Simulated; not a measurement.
A series of calculations on AlH$_{2}$BrF$_{2}$

Part 1: Relaxation

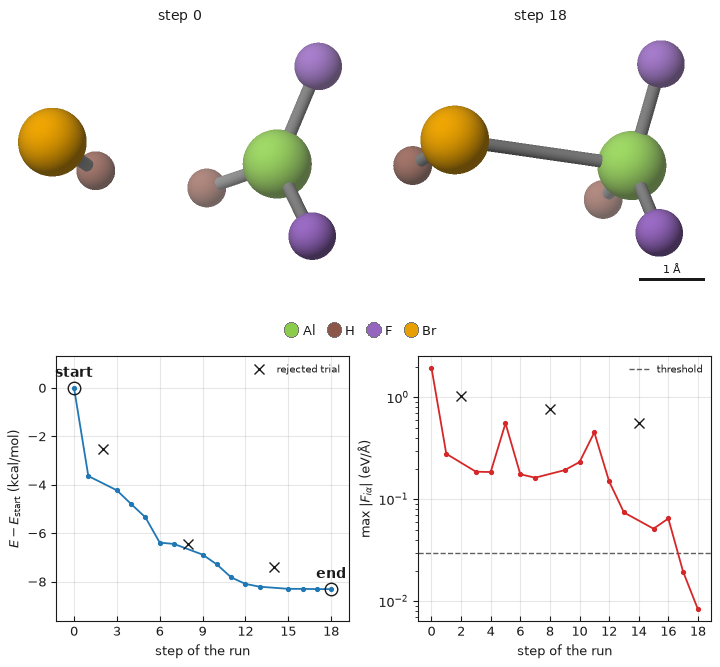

First and last geometry of a relaxation of AlH₂BrF₂, with the history of the run. A ball-and-stick model, seen at a tilt.

The run was meant to prepare an end point of a later path (reaction) calculation, from a guessed geometry; whether the relaxed structure still is that end point isn't judged here.

All numbers below come from an electronic-structure code, RHF/def2-SVP.

Input
```yaml
crystal:
  periodic: [false, false, false]
  atoms:
    - { symbol: Al, position_ang: [0.005191, 0.267248, -0.078749] }
    - { symbol: H, position_ang: [0.029788, 0.161291, 1.472924] }
    - { symbol: F, position_ang: [1.401337, 0.401292, -0.926753] }
    - { symbol: F, position_ang: [-1.418684, 0.255707, -0.892989] }
    - { symbol: Br, position_ang: [0.067601, -2.996446, 1.465117] }
    - { symbol: H, position_ang: [0.070466, -1.620792, 2.035149] }
basis:
  gaussian: { orbitals: def2-SVP }
hamiltonian:
  xc: hf
relax:
  f_tol: 0.03
  max_steps: 50
output:
  orbitals: {}
```

Command:
```bash
dft run input.yaml --threads 1 --pin off --max-ram 2048MiB --backend cpu --events-out ev --progress --plain --runs-dir out
```

> What do the curves and the structures tell?

It converged. H2 moves most after the best rigid fit: 0.70 Å. By element the largest moves are H 0.70 Å, Br 0.66 Å, F 0.30 Å, Al 0.09 Å. Near-neighbour distances that change, for instance: Al1–Br5 3.611 → 2.938 Å, Br5–H6 1.489 → 1.411 Å, Al1–F3 1.639 → 1.648 Å. Among the angles between lasting bonds that change: F3–Al1–F4 118.9° → 116.1°. The energy falls by 8.31 kcal/mol in 15 accepted moves (18 points after the start). The largest force component goes from 1.9 to 0.0083 eV/Å. The line search rejected the trial steps at points 2, 8, 14 of the run, counted from 0. The run took 29 s on 1 thread of Arm Neoverse V2 (shared host), peak memory 0.17 GiB.

```tsv
step	E − E(0), kcal/mol	largest force component, eV/Å	note
0	0.00	1.9456	
1	-3.64	0.2791	
2	-2.52	1.0357	rejected
3	-4.23	0.1864	
4	-4.79	0.1849	
5	-5.34	0.5565	
6	-6.39	0.1760	
7	-6.44	0.1627	
8	-6.43	0.7656	rejected
9	-6.88	0.1930	
10	-7.29	0.2315	
11	-7.82	0.4523	
12	-8.09	0.1502	
13	-8.20	0.0743	
14	-7.37	0.5586	rejected
15	-8.29	0.0514	
16	-8.29	0.0648	
17	-8.30	0.0195	
18	-8.31	0.0083
```

Limits of the set-up: Hartree-Fock leaves out electron correlation.

Part 2: Relaxation

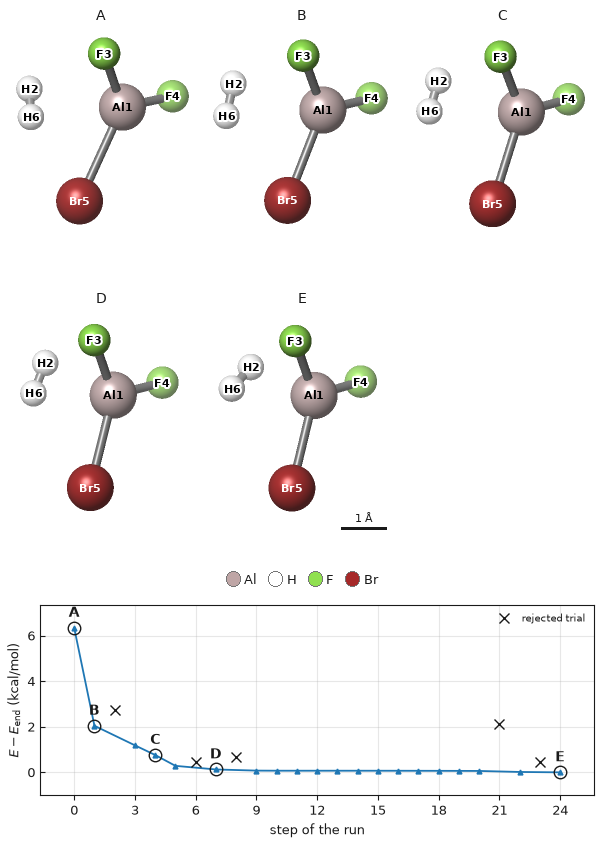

Frames of a relaxation of AlH$_{2}$BrF$_{2}$, marked on the history of the run. Style: ball-and-stick. Shown at a tilt.

The run was meant to prepare an end point of a later path (reaction) calculation, from a guessed geometry; whether the relaxed structure still is that end point isn't judged here.

Theory: RHF/def2-SVP. Settings: no spin polarisation; force threshold 0.03 eV/Å; at most 50 steps.

**Describe the path.**

The atom that moves furthest after the best rigid fit is H2 (0.48 Å). By element the largest moves are H 0.48 Å, Br 0.34 Å, F 0.33 Å, Al 0.26 Å. Near-neighbour distances that change, for instance: Al1–H2 2.756 → 2.240 Å, Al1–H6 2.516 → 2.237 Å, Al1–Br5 2.355 → 2.231 Å, H2–H6 0.713 → 0.749 Å. After 19 accepted moves (24 points after the start) the energy has fallen by 6.34 kcal/mol. Largest force component: 1.6 eV/Å at the start, 0.028 eV/Å at the end. The line search rejected the trial steps at points 2, 6, 8, 21, 23 of the run, counted from 0. The forces were under the threshold at step 9 (counted from 0), but the run went on from there. From step 0 to 1: Br5 moves most (0.19 Å), energy −4.30 kcal/mol. From step 1 to 4: Br5 moves most (0.16 Å), energy −1.28 kcal/mol. From step 4 to 7: H2 moves most (0.24 Å), energy −0.63 kcal/mol. From step 7 to 24: H2 moves most (0.20 Å), energy −0.13 kcal/mol.

Limits of the set-up: the start holds two separate molecules, 2.5 Å apart at their closest, whose relative position is a soft coordinate and is computed without a dispersion correction; Hartree-Fock leaves out electron correlation.

Part 3: Path

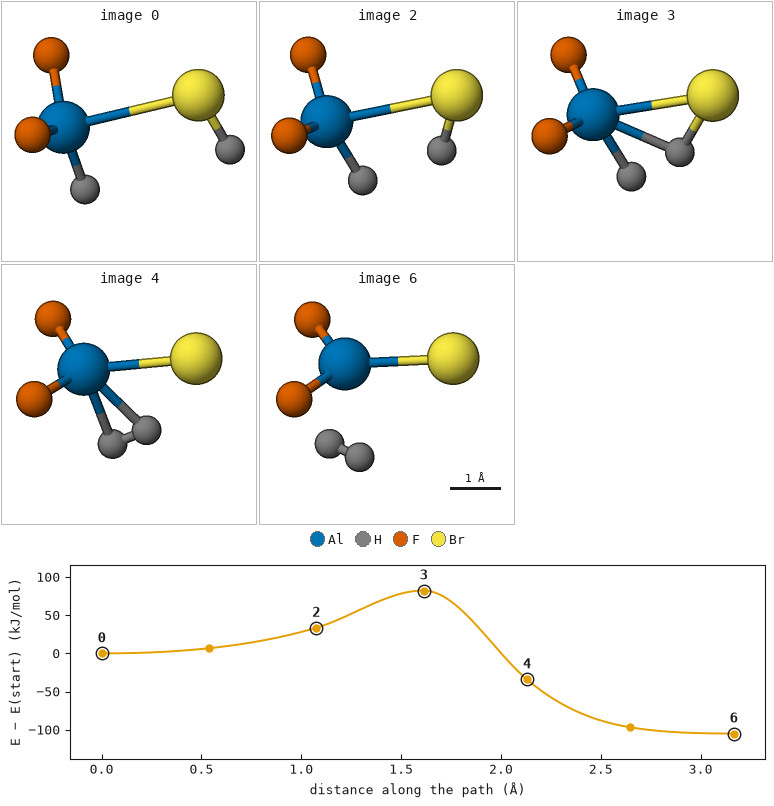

A nudged-elastic-band calculation for AlH2BrF2. Images are numbered from 0 (start) to 6 (end). The picture is a ball-and-stick view, seen at a tilt.

Theory: RHF/def2-SVP.

Input
```yaml
crystal:
  periodic: [false, false, false]
  atoms:
    - { symbol: Al, position_ang: [0.008972, 0.237167, 0.019734] }
    - { symbol: H, position_ang: [0.019387, 0.84702, 1.452253] }
    - { symbol: F, position_ang: [1.400466, 0.104741, -0.853703] }
    - { symbol: F, position_ang: [-1.397277, 0.083676, -0.826766] }
    - { symbol: Br, position_ang: [0.033405, -2.54921, 0.952104] }
    - { symbol: H, position_ang: [0.090745, -2.255095, 2.331078] }
basis:
  gaussian: { orbitals: def2-SVP }
hamiltonian:
  xc: hf
neb:
  order_check: false
  images: 5
  f_tol: 0.05
  max_iterations: 60
  final_atoms:
    - { symbol: Al, position_ang: [0.02711906, -0.69632841, -0.15132871] }
    - { symbol: H, position_ang: [-0.12786754, 0.25373113, 1.87098877] }
    - { symbol: F, position_ang: [1.46174709, 0.02899182, -0.46600411] }
    - { symbol: F, position_ang: [-1.34080085, 0.18114484, -0.36629172] }
    - { symbol: Br, position_ang: [-0.06806029, -2.90747136, 0.12919715] }
    - { symbol: H, position_ang: [0.20356054, -0.39176903, 2.05813863] }
  initial_path:
    images:
      - { positions_ang: [[0.008972, 0.237167, 0.019734], [0.019387, 0.84702, 1.452253], [1.400466, 0.104741, -0.853703], [-1.397277, 0.083676, -0.826766], [0.033405, -2.54921, 0.952104], [0.090745, -2.255095, 2.331078]] }
      - { positions_ang: [[0.00806316, 0.16434147, 0.02049055], [0.02168917, 0.54768915, 1.61171118], [1.42048077, 0.07689432, -0.84873182], [-1.42010406, 0.08172361, -0.81983922], [0.04819438, -2.56006554, 0.8952206], [0.07737457, -1.84228401, 2.21584871]] }
      - { positions_ang: [[0.00715433, 0.09151595, 0.02124709], [0.02399135, 0.2483583, 1.77116935], [1.44049555, 0.04904765, -0.84376063], [-1.44293112, 0.07977122, -0.81291244], [0.06298375, -2.57092109, 0.83833721], [0.06400414, -1.42947302, 2.10061942]] }
      - { positions_ang: [[0.00624549, 0.01869042, 0.02200364], [0.02629352, -0.05097256, 1.93062753], [1.46051032, 0.02120097, -0.83878945], [-1.46575818, 0.07781883, -0.80598567], [0.07777313, -2.58177663, 0.78145381], [0.05063372, -1.01666204, 1.98539014]] }
      - { positions_ang: [[0.01320335, -0.21964919, -0.03577381], [-0.0250935, 0.05059534, 1.91074794], [1.46092258, 0.02379792, -0.71452767], [-1.42410573, 0.11226083, -0.65942102], [0.02916199, -2.69034154, 0.56403492], [0.10160932, -0.80836437, 2.00963963]] }
      - { positions_ang: [[0.0201612, -0.4579888, -0.09355126], [-0.07648052, 0.15216324, 1.89086836], [1.46133483, 0.02639487, -0.59026589], [-1.38245329, 0.14670284, -0.51285637], [-0.01944915, -2.79890645, 0.34661603], [0.15258493, -0.6000667, 2.03388913]] }
      - { positions_ang: [[0.02711906, -0.69632841, -0.15132871], [-0.12786754, 0.25373113, 1.87098877], [1.46174709, 0.02899182, -0.46600411], [-1.34080085, 0.18114484, -0.36629172], [-0.06806029, -2.90747136, 0.12919715], [0.20356054, -0.39176903, 2.05813863]] }
```

Launched with:
```bash
dft run input.yaml --threads 1 --pin off --max-ram 2048MiB --backend cpu --events-out ev --progress --plain --runs-dir out
```

**What happens along the path, and what is the barrier?**

Breaking: Al–H (1.56 → 2.24 Å), Br–H (1.41 → 3.18 Å). Forming: H–H (3.22 → 0.75 Å). The highest point, image 3, lies 82.3 kJ/mol above the start and 187.3 kJ/mol above the end; the end is at −105.0 kJ/mol relative to the start. The band is converged. At the top, the vibrational analysis gives one imaginary mode (1352i cm⁻¹), as a transition state must have.

Limits of the set-up: Hartree-Fock leaves out electron correlation.

The run took 91 s on 1 thread of Arm Neoverse V2, with other jobs on the host, peak memory 0.17 GiB.
